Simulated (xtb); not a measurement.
# Run report: C2H4BrSi, geometry relaxation (part 1 of 3)

The run: geometry relaxation of C2H4BrSi, multiplicity 2, SMILES C=C[SiH]Br. Method and program: GFN1-xTB (xtb 6.7.1).

The geometry comes from this level: GFN2-xTB.

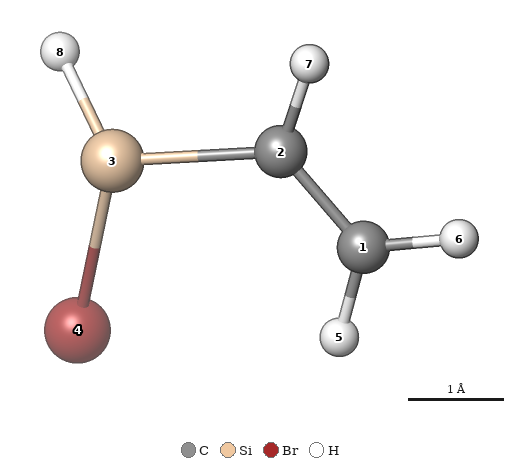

**Figure 1.** The input geometry (ball-and-stick view, seen at a tilt; atoms are numbered from 1 in the order of the input).

### Input file (mol.xyz)
```
8

C     -0.17368     1.33065    -0.14614
C      0.45768     0.32113     0.45334
Si     0.42431    -1.43890    -0.12419
Br    -1.25233    -1.79887    -1.56673
H     -0.82800     1.17590    -0.98900
H     -0.07760     2.34835     0.19612
H      1.11725     0.53595     1.28515
H      0.33237    -2.47421     0.89146
```

### File .CHRG
```
0
```

### File .UHF
```
1
```

Launched with:
```bash
xtb mol.xyz --opt vtight --gfn1 | tee mol.out
```

### The program's output
```
* xtb version 6.7.1
   ID    Z sym.   atoms
    1    6 C      1, 2
    2   14 Si     3
    3   35 Br     4
    4    1 H      5-8

           -------------------------------------------------
          |                Calculation Setup                |
           -------------------------------------------------

          program call               : xtb mol.xyz --opt vtight --gfn1
          coordinate file            : mol.xyz
          omp threads                :                     1

########################################################################
[WARNING] Please study the warnings concerning your input carefully
-1- prog_main_parseArguments: The use of '--gfn1' is discouraged, please use '--gfn 1' next time
########################################################################

           -------------------------------------------------
          |                 G F N 1 - x T B                 |
           -------------------------------------------------

      * Hamiltonian:
        H0-scaling (s, p, d)           1.850000    2.250000    2.000000
        zeta-weighting                 0.000000
      * Dispersion:
        s8                             2.400000
        a1                             0.630000
        a2                             5.000000
        s9                             0.000000
      * Repulsion:
        kExp                           1.500000
        rExp                           1.000000
      * Coulomb:
        alpha                          2.000000
        third order                    atomic
        anisotropic                    false
      * Halogen bond correction:
        rad-scale                      1.300000
        damping                        0.440000

          ...................................................
          :                      SETUP                      :
          :.................................................:
          :  # basis functions                  36          :
          :  # atomic orbitals                  34          :
          :  # shells                           18          :
          :  # electrons                        23          :
          :  # halogen bonds                     0          :
          :  max. iterations                   250          :
          :  Hamiltonian                  GFN1-xTB          :
          :  restarted?                      false          :
          :  GBSA solvation                  false          :
          :  PC potential                    false          :
          :  electronic temp.          300.0000000     K    :
          :  accuracy                    1.0000000          :
          :  -> integral cutoff          0.2500000E+02      :
          :  -> integral neglect         0.1000000E-07      :
          :  -> SCF convergence          0.1000000E-05 Eh   :
          :  -> wf. convergence          0.2000000E-04 e    :
          :  Broyden damping             0.4000000          :
          :  net charge                          0          :
          :  unpaired electrons                  1          :
          ...................................................

 iter      E             dE          RMSdq      gap      omega  full diag
   1    -12.0393345 -0.120393E+02  0.815E+00    1.73       0.0  T
   2    -12.1044211 -0.650866E-01  0.505E+00    1.67       1.0  T
   3    -12.1443956 -0.399746E-01  0.316E+00    1.65       1.0  T
   4    -12.1969551 -0.525595E-01  0.388E-01    1.63       1.0  T
   5    -12.1975447 -0.589550E-03  0.127E-01    1.69       1.0  T
   6    -12.1976436 -0.989499E-04  0.570E-02    1.67       1.0  T
   7    -12.1976520 -0.832955E-05  0.193E-02    1.67       1.8  T
   8    -12.1976533 -0.131315E-05  0.283E-03    1.67      12.5  T
   9    -12.1976533 -0.224626E-07  0.771E-04    1.67      45.8  T
  10    -12.1976533 -0.606518E-08  0.272E-04    1.67     129.8  T
  11    -12.1976533 -0.669926E-09  0.471E-05    1.67     751.2  T
  12    -12.1976533 -0.267377E-10  0.739E-06    1.67    4784.9  T

   *** convergence criteria satisfied after 12 iterations ***

         #    Occupation            Energy/Eh            Energy/eV
      -------------------------------------------------------------
         1        2.0000           -0.7103428             -19.3294
       ...           ...                  ...                  ...
         6        2.0000           -0.4995386             -13.5931
         7        2.0000           -0.4676811             -12.7263
         8        2.0000           -0.4552744             -12.3886
         9        2.0000           -0.4529177             -12.3245
        10        2.0000           -0.4476912             -12.1823
        11        2.0000           -0.4363658             -11.8741
        12        1.0000           -0.3176207              -8.6429 (HOMO)
        13                         -0.2561614              -6.9705 (LUMO)
        14                         -0.1983656              -5.3978
        15                         -0.1713833              -4.6636
        16                         -0.1459258              -3.9708
        17                         -0.1136355              -3.0922
       ...                                ...                  ...
        34                          1.3152152              35.7888
      -------------------------------------------------------------
                  HL-Gap            0.0614593 Eh            1.6724 eV
             Fermi-level           -0.3319422 Eh           -9.0326 eV

 SCC (total)                   0 d,  0 h,  0 min,  0.021 sec
 SCC setup                      ...        0 min,  0.000 sec (  0.902%)
 Dispersion                     ...        0 min,  0.000 sec (  0.353%)
 classical contributions        ...        0 min,  0.000 sec (  0.140%)
 integral evaluation            ...        0 min,  0.006 sec ( 27.890%)
 iterations                     ...        0 min,  0.006 sec ( 30.462%)
 molecular gradient             ...        0 min,  0.008 sec ( 38.765%)
 printout                       ...        0 min,  0.000 sec (  1.348%)

         :::::::::::::::::::::::::::::::::::::::::::::::::::::
         ::                     SUMMARY                     ::
         :::::::::::::::::::::::::::::::::::::::::::::::::::::
         :: total energy             -12.060208683825 Eh    ::
         :: gradient norm              0.031597980850 Eh/a0 ::
         :: HOMO-LUMO gap              1.672393146938 eV    ::
         ::.................................................::
         :: SCC energy               -12.197653313795 Eh    ::
         :: -> electrostatic           0.001645347004 Eh    ::
         :: repulsion energy           0.140570115402 Eh    ::
         :: dispersion energy         -0.003125485432 Eh    ::
         :: halogen bond corr.         0.000000000000 Eh    ::
         :: add. restraining           0.000000000000 Eh    ::
         :: total charge               0.000000000000 e     ::
         :::::::::::::::::::::::::::::::::::::::::::::::::::::

      -----------------------------------------------------------
     |                   =====================                   |
     |                        A N C O P T                        |
     |                   =====================                   |
     |               Approximate Normal Coordinate               |
     |                Rational Function Optimizer                |
      -----------------------------------------------------------
      -----------------------------------------------------------
     |                   =====================                   |
     |                        A N C O P T                        |
     |                   =====================                   |
     |               Approximate Normal Coordinate               |
     |                Rational Function Optimizer                |
      -----------------------------------------------------------

          ...................................................
          :                      SETUP                      :
          :.................................................:
          :   optimization level         verytight          :
          :   max. optcycles                   200          :
          :   ANC micro-cycles                  20          :
          :   degrees of freedom                18          :
          :.................................................:
          :   RF solver                   davidson          :
          :   write xtbopt.log                true          :
          :   linear?                        false          :
          :   energy convergence         0.1000000E-06 Eh   :
          :   grad. convergence          0.2000000E-03 Eh/α :
          :   maxmium RF displ.          1.0000000          :
          :   Hlow (freq-cutoff)         0.1000000E-01      :
          :   Hmax (freq-cutoff)         5.0000000          :
          :   S6 in model hess.         20.0000000          :
          ...................................................

generating ANC from exact Hessian ...
Using Lindh-Hessian (1995)
 Shifting diagonal of input Hessian by    8.7668753580287702E-003
 Lowest  eigenvalues of input Hessian
    0.000000    0.000000    0.000000    0.000000    0.000000    0.000000
    0.010000    0.012314    0.014928    0.018989    0.027497    0.039183
    0.039981    0.081349    0.096707    0.128285    0.188968    0.220330
 Highest eigenvalues
    0.344145    0.530917    0.752334    1.039867    1.395769    1.837701

........................................................................
.............................. CYCLE    1 ..............................
........................................................................

 iter      E             dE          RMSdq      gap      omega  full diag
   1    -12.1976533 -0.121977E+02  0.210E-06    1.67       0.0  T
   2    -12.1976533  0.888178E-14  0.105E-06    1.67   33662.0  T
   3    -12.1976533 -0.408562E-13  0.500E-07    1.67   70765.8  T
     SCC iter.                  ...        0 min,  0.002 sec
     gradient                   ...        0 min,  0.008 sec
 * total energy  :   -12.0602087 Eh     change       -0.5400125E-12 Eh
   gradient norm :     0.0315973 Eh/α   predicted     0.0000000E+00 (-100.00%)
   displ. norm   :     0.2658561 α      lambda       -0.3791707E-02
   maximum displ.:     0.2059524 α      in ANC's #5, #6, #7, ...

........................................................................
.............................. CYCLE    2 ..............................
........................................................................

 iter      E             dE          RMSdq      gap      omega  full diag
   1    -12.1906056 -0.121906E+02  0.158E-01    1.86       0.0  T
   2    -12.1906307 -0.250853E-04  0.973E-02    1.85       1.0  T
   3    -12.1906318 -0.113821E-05  0.459E-02    1.86       1.0  T
   4    -12.1906532 -0.213164E-04  0.112E-02    1.86       3.2  T
   5    -12.1906538 -0.660974E-06  0.431E-03    1.86       8.2  T
   6    -12.1906539 -0.447377E-07  0.972E-04    1.86      36.4  T
   7    -12.1906539 -0.203869E-08  0.270E-04    1.86     131.0  T
   8    -12.1906539 -0.309653E-09  0.312E-05    1.86    1133.6  T
   9    -12.1906539 -0.291323E-11  0.341E-06    1.86   10381.2  T
     SCC iter.                  ...        0 min,  0.004 sec
     gradient                   ...        0 min,  0.008 sec
 * total energy  :   -12.0618858 Eh     change       -0.1677135E-02 Eh
   gradient norm :     0.0085203 Eh/α   predicted    -0.2029853E-02 (  21.03%)
   displ. norm   :     0.2156928 α      lambda       -0.1072092E-02
   maximum displ.:     0.1270915 α      in ANC's #4, #1, #2, ...

........................................................................
.............................. CYCLE    3 ..............................
........................................................................

 iter      E             dE          RMSdq      gap      omega  full diag
   1    -12.1887793 -0.121888E+02  0.789E-02    1.75       0.0  T
   2    -12.1888254 -0.461889E-04  0.299E-02    1.78       1.2  T
   3    -12.1888381 -0.126072E-04  0.204E-02    1.77       1.7  T
   4    -12.1888390 -0.930138E-06  0.723E-03    1.77       4.9  T
   5    -12.1888394 -0.381655E-06  0.191E-03    1.77      18.5  T
   6    -12.1888394 -0.112179E-07  0.433E-04    1.77      81.7  T
   7    -12.1888394 -0.287086E-09  0.546E-05    1.77     647.1  T
   8    -12.1888394 -0.526335E-11  0.107E-05    1.77    3290.4  T
     SCC iter.                  ...        0 min,  0.004 sec
     gradient                   ...        0 min,  0.008 sec
 * total energy  :   -12.0622392 Eh     change       -0.3533667E-03 Eh
   gradient norm :     0.0060345 Eh/α   predicted    -0.5609861E-03 (  58.75%)
   displ. norm   :     0.0770683 α      lambda       -0.2329142E-03
   maximum displ.:     0.0578736 α      in ANC's #3, #7, #2, ...
```

Time and hardware: the xtb run behind this (8 atoms in its input) took 0.31 s of wall time on one thread of Intel Xeon at 2.5 GHz (Skylake/Cascade Lake). The host was shared with other jobs, which can slow a run.
